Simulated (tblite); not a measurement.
**Geometry relaxation, with input and output: C₇H₁₄**

The run: geometry relaxation of C₇H₁₄. Method and program: GFN2-xTB geometry optimisation, gas phase (tblite 0.8.0).

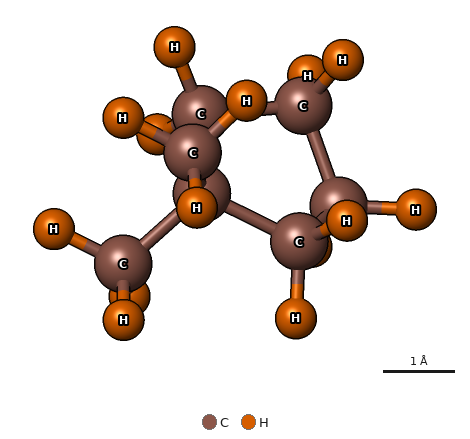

The structure as given in the input (ball-and-stick view, seen at a tilt). Bond lengths as drawn: C–C 1.51 to 1.55 Å and C–H 1.09 to 1.11 Å.

Input file
```
{"job": {"xc": "GFN2-xTB", "basis": "xTB", "kind": "relax"}, "charge": 0, "multiplicity": 1}
C     -1.429700    -0.749600    -1.062700
C     -0.593300    -0.023400    -0.015600
C     -1.507400     0.603300     1.041300
C      0.305200     1.051700    -0.680100
C      1.694400     0.831500    -0.078000
C      1.760200    -0.670900     0.103200
C      0.394400    -1.008400     0.669000
H     -2.063700    -1.511100    -0.599000
H     -0.803300    -1.242000    -1.810200
H     -2.098100    -0.043600    -1.581600
H     -2.214400     1.311700     0.568600
H     -0.949800     1.152500     1.797400
H     -2.115200    -0.154900     1.563600
H      0.355800     0.895800    -1.760600
H     -0.050000     2.075300    -0.497800
H      2.481600     1.208100    -0.732200
H      1.783300     1.349100     0.883100
H      2.575200    -0.973800     0.776000
H      1.912600    -1.168500    -0.851900
H      0.146400    -2.060900     0.503000
H      0.406900    -0.854600     1.763900
```

The first line tells a small driver script what to run in tblite; the rest is the geometry in Å.

Run as:
```bash
OMP_NUM_THREADS=1 python <driver script> task.json out
```

The program's output
```
step      E/eV     max force
  0    -602.68347    0.766
  1    -602.70897    0.200
  2    -602.71401    0.145
  3    -602.71888    0.137
  4    -602.72164    0.124
  5    -602.72335    0.085
  6    -602.72423    0.072
  7    -602.72481    0.050
  8    -602.72511    0.036
  9    -602.72525    0.024
 10    -602.72531    0.017
 11    -602.72535    0.015
 12    -602.72539    0.013
 13    -602.72542    0.017
 14    -602.72546    0.016
 15    -602.72550    0.012
 16    -602.72554    0.013
 17    -602.72557    0.013
 18    -602.72561    0.016
 19    -602.72566    0.017
 20    -602.72572    0.022
 21    -602.72580    0.025
 22    -602.72587    0.024
 23    -602.72593    0.017
 24    -602.72597    0.013
 25    -602.72600    0.010
 26    -602.72603    0.012
 27    -602.72604    0.009
 28    -602.72606    0.008
 29    -602.72607    0.008
 30    -602.72609    0.009
 31    -602.72610    0.009
 32    -602.72612    0.009
 33    -602.72613    0.008
 34    -602.72614    0.008
 35    -602.72616    0.007
 36    -602.72616    0.005
 37    -602.72617    0.004
 38    -602.72617    0.004
 39    -602.72617    0.004
 40    -602.72617    0.003
```

Trajectory as extended XYZ (Å, eV, eV/Å), 12 frames, from step=0 to step=40
```
21
Properties=species:S:1:pos:R:3:forces:R:3 step=0 energy=-602.68347
C    -1.4297   -0.7496   -1.0627   -0.4750   0.0440  -0.2470
C    -0.5933   -0.0234   -0.0156    0.0520  -0.0920   0.3040
C    -1.5074    0.6033    1.0413   -0.7410   0.1720  -0.0870
C     0.3052    1.0517   -0.6801    0.0400   0.1090   0.2130
C     1.6944    0.8315   -0.0780    0.1150   0.3790  -0.2040
C     1.7602   -0.6709    0.1032    0.5040  -0.1380   0.3750
C     0.3944   -1.0084    0.6690   -0.1310  -0.1300   0.3910
H    -2.0637   -1.5111   -0.5990    0.1300   0.1100  -0.0210
H    -0.8033   -1.2420   -1.8102   -0.0360   0.1210   0.1450
H    -2.0981   -0.0436   -1.5816    0.2860  -0.2190   0.1540
H    -2.2144    1.3117    0.5686    0.3360  -0.3240   0.1820
H    -0.9498    1.1525    1.7974    0.1110  -0.0480  -0.1080
H    -2.1152   -0.1549    1.5636    0.3200   0.1950  -0.2860
H     0.3558    0.8958   -1.7606   -0.0860  -0.0110   0.0920
H    -0.0500    2.0753   -0.4978   -0.0090  -0.3220  -0.0590
H     2.4816    1.2081   -0.7322    0.0270   0.0210   0.0150
H     1.7833    1.3491    0.8831   -0.0480  -0.1510  -0.0670
H     2.5752   -0.9738    0.7760   -0.1730   0.0410  -0.1710
H     1.9126   -1.1685   -0.8519    0.0000   0.0200  -0.1320
H     0.1464   -2.0609    0.5030   -0.1340   0.1800  -0.0570
H     0.4069   -0.8546    1.7639   -0.0870   0.0420  -0.4330
21
Properties=species:S:1:pos:R:3:forces:R:3 step=3 energy=-602.71888
C    -1.4384   -0.7486   -1.0636    0.0530   0.0310   0.1060
C    -0.5963   -0.0271   -0.0048    0.0590   0.0150  -0.0590
C    -1.5209    0.6080    1.0399    0.1120  -0.0440  -0.0650
C     0.3071    1.0479   -0.6712   -0.0340  -0.0570   0.0210
C     1.6996    0.8396   -0.0835    0.0420  -0.0570   0.0030
C     1.7700   -0.6706    0.1098    0.0060   0.0000  -0.0250
C     0.3936   -1.0099    0.6748   -0.0050   0.0430  -0.0740
H    -2.0605   -1.5085   -0.5985   -0.0420  -0.0360   0.0380
H    -0.8051   -1.2350   -1.8025    0.0380   0.0270   0.0310
H    -2.0896   -0.0475   -1.5789   -0.0070   0.0540  -0.0160
H    -2.2077    1.3045    0.5707   -0.0700   0.0590  -0.0720
H    -0.9466    1.1484    1.7880    0.0640   0.0260  -0.0150
H    -2.1044   -0.1515    1.5518   -0.0330  -0.0950  -0.0030
H     0.3494    0.8945   -1.7520   -0.0670  -0.0580   0.0560
H    -0.0538    2.0618   -0.4991   -0.0700  -0.0510   0.0380
H     2.4872    1.2125   -0.7350    0.0320   0.0510  -0.0200
H     1.7814    1.3425    0.8811    0.0130  -0.0120   0.0210
H     2.5762   -0.9749    0.7748    0.0370  -0.0120   0.0070
H     1.9126   -1.1650   -0.8539    0.0110   0.0450   0.0150
H     0.1365   -2.0536    0.4992   -0.0920   0.0230  -0.0410
H     0.4008   -0.8504    1.7522   -0.0480   0.0480   0.0540
21
Properties=species:S:1:pos:R:3:forces:R:3 step=7 energy=-602.72481
C    -1.4381   -0.7469   -1.0569   -0.0020  -0.0070  -0.0270
C    -0.5924   -0.0269   -0.0055   -0.0210  -0.0020   0.0210
C    -1.5176    0.6070    1.0351   -0.0180   0.0110   0.0160
C     0.3077    1.0432   -0.6674    0.0030   0.0190  -0.0170
C     1.7048    0.8383   -0.0843   -0.0220   0.0160   0.0100
C     1.7736   -0.6712    0.1102   -0.0060  -0.0020  -0.0020
C     0.3940   -1.0074    0.6727   -0.0020  -0.0060   0.0190
H    -2.0630   -1.5091   -0.5937    0.0100   0.0340   0.0040
H    -0.8009   -1.2295   -1.7947    0.0140  -0.0180   0.0050
H    -2.0860   -0.0431   -1.5770    0.0070   0.0040   0.0270
H    -2.2096    1.3047    0.5642    0.0320  -0.0380   0.0010
H    -0.9388    1.1491    1.7807   -0.0120   0.0000  -0.0180
H    -2.1014   -0.1590    1.5445    0.0270   0.0190  -0.0210
H     0.3388    0.8851   -1.7454   -0.0010  -0.0230  -0.0350
H    -0.0648    2.0515   -0.4931   -0.0150   0.0100   0.0240
H     2.4908    1.2196   -0.7366   -0.0250  -0.0050   0.0230
H     1.7837    1.3385    0.8824    0.0230   0.0040   0.0050
H     2.5809   -0.9771    0.7748   -0.0010  -0.0070  -0.0090
H     1.9152   -1.1596   -0.8548    0.0170  -0.0140  -0.0140
H     0.1215   -2.0468    0.4926   -0.0100   0.0090  -0.0020
H     0.3927   -0.8435    1.7516    0.0000  -0.0050  -0.0080
21
Properties=species:S:1:pos:R:3:forces:R:3 step=10 energy=-602.72531
C    -1.4374   -0.7469   -1.0576    0.0100   0.0060   0.0080
C    -0.5925   -0.0267   -0.0053    0.0040  -0.0030  -0.0010
C    -1.5173    0.6071    1.0351    0.0100  -0.0030  -0.0070
C     0.3072    1.0440   -0.6685   -0.0120  -0.0080   0.0080
C     1.7034    0.8387   -0.0834   -0.0070   0.0000  -0.0010
C     1.7733   -0.6716    0.1098   -0.0050   0.0040  -0.0050
C     0.3937   -1.0074    0.6732   -0.0010   0.0000  -0.0090
H    -2.0630   -1.5066   -0.5926    0.0010   0.0110   0.0030
H    -0.7989   -1.2308   -1.7937   -0.0030  -0.0080   0.0040
H    -2.0853   -0.0417   -1.5749    0.0080   0.0040   0.0000
H    -2.2081    1.3025    0.5628   -0.0030  -0.0030  -0.0110
H    -0.9386    1.1499    1.7793   -0.0050   0.0070   0.0000
H    -2.0998   -0.1592    1.5430    0.0060  -0.0010   0.0060
H     0.3376    0.8822   -1.7473    0.0030   0.0100   0.0130
H    -0.0673    2.0514   -0.4905    0.0000  -0.0040  -0.0090
H     2.4889    1.2200   -0.7349   -0.0020   0.0020   0.0000
H     1.7859    1.3387    0.8832   -0.0020  -0.0010   0.0020
H     2.5811   -0.9778    0.7738   -0.0050  -0.0010  -0.0060
H     1.9169   -1.1601   -0.8557    0.0000   0.0000   0.0050
H     0.1192   -2.0456    0.4918   -0.0040  -0.0030   0.0040
H     0.3921   -0.8433    1.7518    0.0060  -0.0070  -0.0030
21
Properties=species:S:1:pos:R:3:forces:R:3 step=14 energy=-602.72546
C    -1.4361   -0.7462   -1.0571   -0.0090  -0.0040  -0.0030
C    -0.5918   -0.0271   -0.0051   -0.0030   0.0020   0.0050
C    -1.5165    0.6069    1.0344   -0.0100   0.0030   0.0060
C     0.3061    1.0438   -0.6676    0.0130   0.0090  -0.0020
C     1.7023    0.8390   -0.0830    0.0090  -0.0010   0.0030
C     1.7726   -0.6714    0.1090    0.0050  -0.0060   0.0010
C     0.3937   -1.0080    0.6725    0.0020  -0.0050   0.0060
H    -2.0632   -1.5038   -0.5914   -0.0080  -0.0020   0.0050
H    -0.7988   -1.2329   -1.7924   -0.0010  -0.0020   0.0030
H    -2.0831   -0.0403   -1.5743    0.0080   0.0040  -0.0080
H    -2.2081    1.3007    0.5600   -0.0010  -0.0080  -0.0020
H    -0.9394    1.1519    1.7784   -0.0020   0.0060  -0.0070
H    -2.0978   -0.1595    1.5437    0.0020   0.0010   0.0040
H     0.3377    0.8830   -1.7459    0.0010  -0.0010  -0.0070
H    -0.0687    2.0509   -0.4912   -0.0050   0.0060   0.0030
H     2.4877    1.2207   -0.7344    0.0000   0.0030  -0.0030
H     1.7859    1.3383    0.8839   -0.0060  -0.0020   0.0030
H     2.5802   -0.9781    0.7724    0.0040   0.0000   0.0050
H     1.9174   -1.1603   -0.8558   -0.0040   0.0020  -0.0100
H     0.1177   -2.0461    0.4922    0.0030  -0.0040  -0.0030
H     0.3931   -0.8445    1.7511    0.0030  -0.0010   0.0020
21
Properties=species:S:1:pos:R:3:forces:R:3 step=18 energy=-602.72561
C    -1.4362   -0.7462   -1.0566    0.0030   0.0030   0.0040
C    -0.5912   -0.0272   -0.0043    0.0000  -0.0030  -0.0040
C    -1.5168    0.6069    1.0344    0.0060  -0.0030  -0.0050
C     0.3067    1.0447   -0.6669   -0.0120  -0.0100  -0.0020
C     1.7026    0.8389   -0.0821   -0.0070   0.0010  -0.0030
C     1.7728   -0.6722    0.1080    0.0010   0.0060   0.0000
C     0.3941   -1.0093    0.6725    0.0020   0.0070  -0.0030
H    -2.0659   -1.5008   -0.5891   -0.0080   0.0070  -0.0070
H    -0.7993   -1.2360   -1.7902   -0.0020  -0.0040   0.0060
H    -2.0786   -0.0379   -1.5763   -0.0010  -0.0050  -0.0050
H    -2.2093    1.2970    0.5564   -0.0110  -0.0020   0.0060
H    -0.9408    1.1560    1.7761   -0.0010   0.0060  -0.0030
H    -2.0955   -0.1596    1.5461   -0.0020   0.0030   0.0040
H     0.3385    0.8841   -1.7456    0.0000  -0.0030   0.0010
H    -0.0706    2.0516   -0.4912    0.0110  -0.0070   0.0070
H     2.4867    1.2221   -0.7343    0.0060  -0.0010   0.0090
H     1.7845    1.3372    0.8855    0.0040  -0.0040   0.0000
H     2.5805   -0.9787    0.7718    0.0040  -0.0040  -0.0060
H     1.9166   -1.1598   -0.8580   -0.0010   0.0050   0.0040
H     0.1172   -2.0474    0.4919    0.0080   0.0070  -0.0030
H     0.3951   -0.8465    1.7513   -0.0020   0.0000   0.0010
21
Properties=species:S:1:pos:R:3:forces:R:3 step=21 energy=-602.72580
C    -1.4365   -0.7458   -1.0554    0.0000  -0.0020  -0.0090
C    -0.5910   -0.0279   -0.0034    0.0090   0.0020  -0.0080
C    -1.5170    0.6068    1.0340   -0.0030   0.0030  -0.0010
C     0.3059    1.0442   -0.6667    0.0180   0.0000   0.0060
C     1.7021    0.8391   -0.0816    0.0050  -0.0040   0.0050
C     1.7738   -0.6722    0.1068   -0.0070   0.0040   0.0010
C     0.3954   -1.0097    0.6725    0.0010   0.0010  -0.0030
H    -2.0720   -1.4953   -0.5877   -0.0080   0.0050  -0.0060
H    -0.8004   -1.2410   -1.7856    0.0070  -0.0120   0.0020
H    -2.0726   -0.0360   -1.5807   -0.0070  -0.0030   0.0020
H    -2.2136    1.2907    0.5536   -0.0130   0.0070   0.0010
H    -0.9431    1.1630    1.7716    0.0060   0.0040   0.0050
H    -2.0926   -0.1587    1.5503    0.0020  -0.0070   0.0090
H     0.3395    0.8845   -1.7458   -0.0100  -0.0020   0.0130
H    -0.0705    2.0512   -0.4890    0.0070  -0.0100  -0.0030
H     2.4871    1.2241   -0.7320   -0.0040  -0.0020   0.0110
H     1.7832    1.3346    0.8876    0.0010   0.0030  -0.0060
H     2.5823   -0.9804    0.7698   -0.0090   0.0050  -0.0230
H     1.9152   -1.1578   -0.8607    0.0050   0.0020   0.0130
H     0.1187   -2.0475    0.4902    0.0050   0.0030   0.0000
H     0.3974   -0.8488    1.7517   -0.0050   0.0050  -0.0070
21
Properties=species:S:1:pos:R:3:forces:R:3 step=25 energy=-602.72600
C    -1.4366   -0.7458   -1.0555    0.0010   0.0000  -0.0010
C    -0.5906   -0.0282   -0.0032   -0.0070   0.0010   0.0020
C    -1.5178    0.6072    1.0337    0.0000   0.0000   0.0010
C     0.3072    1.0437   -0.6655   -0.0080   0.0020   0.0020
C     1.7025    0.8389   -0.0800    0.0010   0.0040   0.0020
C     1.7738   -0.6718    0.1054    0.0010  -0.0040  -0.0020
C     0.3963   -1.0100    0.6719   -0.0060  -0.0020  -0.0020
H    -2.0798   -1.4885   -0.5873    0.0020   0.0000  -0.0020
H    -0.8005   -1.2488   -1.7805   -0.0010  -0.0050   0.0000
H    -2.0673   -0.0345   -1.5854    0.0020  -0.0010  -0.0050
H    -2.2200    1.2846    0.5512    0.0010   0.0000   0.0060
H    -0.9449    1.1708    1.7671    0.0000  -0.0040  -0.0030
H    -2.0884   -0.1585    1.5561    0.0100  -0.0010   0.0010
H     0.3391    0.8845   -1.7444    0.0010  -0.0030   0.0000
H    -0.0694    2.0498   -0.4872   -0.0010   0.0100  -0.0030
H     2.4876    1.2260   -0.7283    0.0070   0.0010  -0.0030
H     1.7822    1.3327    0.8897    0.0010   0.0070   0.0070
H     2.5836   -0.9816    0.7646    0.0060  -0.0020   0.0070
H     1.9144   -1.1558   -0.8624   -0.0010  -0.0040  -0.0090
H     0.1211   -2.0476    0.4885   -0.0040  -0.0060   0.0020
H     0.3989   -0.8503    1.7511   -0.0060   0.0070  -0.0010
21
Properties=species:S:1:pos:R:3:forces:R:3 step=29 energy=-602.72607
C    -1.4367   -0.7458   -1.0559   -0.0010   0.0000  -0.0010
C    -0.5911   -0.0281   -0.0033    0.0040   0.0010  -0.0030
C    -1.5180    0.6072    1.0337    0.0020  -0.0030   0.0020
C     0.3069    1.0442   -0.6648    0.0040   0.0020  -0.0020
C     1.7027    0.8393   -0.0791   -0.0020  -0.0020  -0.0010
C     1.7739   -0.6721    0.1046   -0.0020   0.0030   0.0020
C     0.3960   -1.0104    0.6713    0.0030   0.0020   0.0000
H    -2.0825   -1.4861   -0.5874    0.0000  -0.0010   0.0010
H    -0.8007   -1.2526   -1.7785    0.0000   0.0010   0.0000
H    -2.0650   -0.0343   -1.5883    0.0030  -0.0010  -0.0060
H    -2.2224    1.2825    0.5516    0.0000  -0.0030   0.0040
H    -0.9452    1.1732    1.7651    0.0050   0.0000   0.0010
H    -2.0851   -0.1590    1.5588    0.0010  -0.0040   0.0030
H     0.3390    0.8840   -1.7435    0.0030   0.0020  -0.0010
H    -0.0692    2.0510   -0.4872   -0.0010  -0.0010  -0.0020
H     2.4886    1.2266   -0.7269   -0.0060  -0.0020   0.0040
H     1.7821    1.3330    0.8913    0.0010  -0.0040  -0.0050
H     2.5846   -0.9824    0.7633   -0.0080  -0.0010  -0.0020
H     1.9139   -1.1555   -0.8641   -0.0020   0.0050   0.0050
H     0.1211   -2.0485    0.4884   -0.0040   0.0050   0.0030
H     0.3982   -0.8494    1.7504   -0.0010   0.0010  -0.0030
21
Properties=species:S:1:pos:R:3:forces:R:3 step=32 energy=-602.72612
C    -1.4368   -0.7458   -1.0562    0.0010  -0.0010  -0.0030
C    -0.5910   -0.0279   -0.0039   -0.0060   0.0030   0.0030
C    -1.5174    0.6066    1.0341   -0.0020   0.0020   0.0050
C     0.3068    1.0448   -0.6647    0.0050  -0.0030  -0.0020
C     1.7022    0.8394   -0.0786    0.0050  -0.0010   0.0020
C     1.7736   -0.6719    0.1044   -0.0050  -0.0020   0.0010
C     0.3960   -1.0102    0.6707   -0.0070   0.0030   0.0040
H    -2.0838   -1.4847   -0.5873   -0.0010   0.0030   0.0010
H    -0.8009   -1.2547   -1.7772    0.0060  -0.0010  -0.0030
H    -2.0630   -0.0346   -1.5914    0.0000   0.0000  -0.0010
H    -2.2238    1.2807    0.5530    0.0000  -0.0050   0.0020
H    -0.9444    1.1744    1.7640    0.0040  -0.0040   0.0000
H    -2.0825   -0.1601    1.5609    0.0040  -0.0010  -0.0010
H     0.3397    0.8839   -1.7431    0.0020   0.0040  -0.0060
H    -0.0692    2.0518   -0.4877   -0.0010  -0.0060  -0.0010
H     2.4885    1.2267   -0.7256    0.0000   0.0020  -0.0060
H     1.7823    1.3327    0.8916   -0.0040  -0.0010   0.0040
H     2.5840   -0.9832    0.7627   -0.0030   0.0010   0.0010
H     1.9133   -1.1545   -0.8646    0.0000   0.0010  -0.0010
H     0.1201   -2.0482    0.4890   -0.0010   0.0030  -0.0010
H     0.3974   -0.8483    1.7496    0.0030   0.0010   0.0030
21
Properties=species:S:1:pos:R:3:forces:R:3 step=36 energy=-602.72616
C    -1.4366   -0.7459   -1.0570    0.0020   0.0010   0.0000
C    -0.5915   -0.0273   -0.0044    0.0030  -0.0020  -0.0020
C    -1.5169    0.6062    1.0349    0.0010   0.0000  -0.0040
C     0.3072    1.0449   -0.6652   -0.0030   0.0000  -0.0010
C     1.7023    0.8395   -0.0781   -0.0020   0.0010  -0.0020
C     1.7726   -0.6720    0.1043    0.0020   0.0010  -0.0010
C     0.3949   -1.0094    0.6708    0.0030  -0.0010   0.0010
H    -2.0853   -1.4829   -0.5872    0.0000   0.0020  -0.0030
H    -0.8001   -1.2569   -1.7762    0.0020   0.0010   0.0030
H    -2.0611   -0.0349   -1.5947    0.0000   0.0000   0.0020
H    -2.2255    1.2784    0.5550   -0.0040   0.0030   0.0010
H    -0.9427    1.1750    1.7631    0.0000  -0.0020   0.0010
H    -2.0793   -0.1615    1.5630    0.0020   0.0000   0.0010
H     0.3410    0.8845   -1.7438    0.0000   0.0000   0.0000
H    -0.0693    2.0517   -0.4885    0.0000   0.0000   0.0000
H     2.4884    1.2270   -0.7253    0.0000   0.0000   0.0000
H     1.7818    1.3322    0.8926   -0.0030   0.0000  -0.0010
H     2.5828   -0.9838    0.7625    0.0000  -0.0010   0.0020
H     1.9125   -1.1535   -0.8652   -0.0020  -0.0030   0.0000
H     0.1188   -2.0474    0.4896   -0.0010  -0.0010  -0.0010
H     0.3971   -0.8470    1.7495    0.0010   0.0000   0.0020
21
Properties=species:S:1:pos:R:3:forces:R:3 step=40 energy=-602.72617
C    -1.4364   -0.7457   -1.0572    0.0000   0.0000   0.0000
C    -0.5913   -0.0273   -0.0046   -0.0010   0.0010   0.0010
C    -1.5168    0.6062    1.0348    0.0000   0.0000   0.0020
C     0.3071    1.0449   -0.6654    0.0010   0.0000   0.0000
C     1.7021    0.8396   -0.0782    0.0010  -0.0010   0.0000
C     1.7726   -0.6719    0.1042   -0.0010  -0.0010   0.0010
C     0.3951   -1.0094    0.6709   -0.0020   0.0010   0.0000
H    -2.0857   -1.4822   -0.5876    0.0000  -0.0010  -0.0010
H    -0.7996   -1.2572   -1.7757    0.0010   0.0010   0.0000
H    -2.0607   -0.0348   -1.5951    0.0020   0.0020   0.0000
H    -2.2263    1.2782    0.5556    0.0010  -0.0010   0.0010
H    -0.9424    1.1748    1.7629    0.0000   0.0010  -0.0010
H    -2.0782   -0.1618    1.5635    0.0000  -0.0010  -0.0010
H     0.3412    0.8846   -1.7440   -0.0010  -0.0010  -0.0010
H    -0.0694    2.0516   -0.4887   -0.0010   0.0000   0.0000
H     2.4884    1.2271   -0.7251    0.0000   0.0000   0.0000
H     1.7812    1.3322    0.8926   -0.0010   0.0000  -0.0010
H     2.5825   -0.9840    0.7626    0.0010   0.0010  -0.0010
H     1.9120   -1.1538   -0.8652    0.0000  -0.0010   0.0010
H     0.1185   -2.0473    0.4896    0.0010   0.0000   0.0010
H     0.3973   -0.8468    1.7497    0.0010  -0.0010  -0.0010
```

Summary

- outcome: converged
- total energy: −602.7262 eV
- hardware: 1 CPU thread, shared host
- peak memory: 0.18 GiB

Cost: the GFN2-xTB geometry optimisation behind this (21 atoms in its input) needed 0.23 s (wall time) on one thread of Arm Neoverse V1. The machine was shared with other jobs, which can slow a run.
